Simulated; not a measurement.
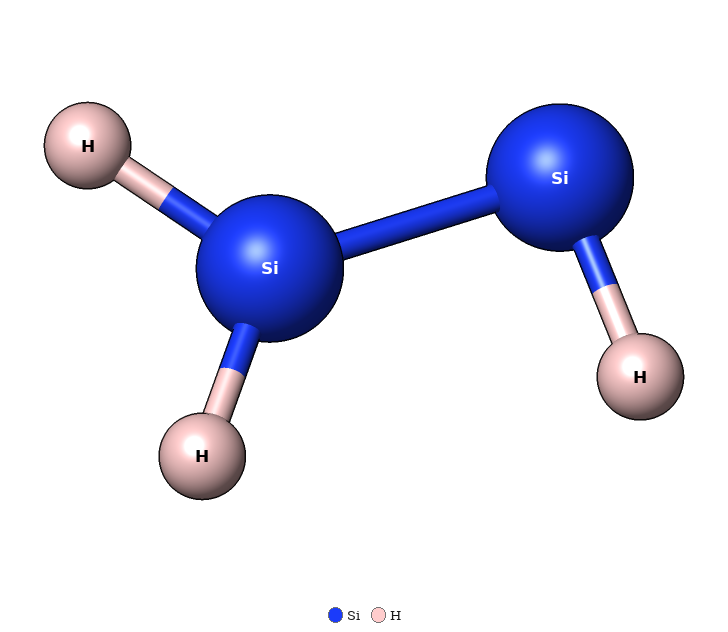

The species has charge −1 and is a spin singlet. The geometry was computed by an optimisation with PBE0-D4/def2-TZVPD. No frequency run is at hand to confirm it as a minimum. Level of theory: RKS PBE0-D4/def2-TZVPPD.

**What is the HOMO energy (Kohn–Sham orbital)?**

−0.40 eV.

Time and hardware: the PBE0-D4/def2-TZVPPD run behind this (5 atoms in its input) took 1.3 s (wall time) on 2 threads of Arm Neoverse V2. The host was shared, and the program was a development build.
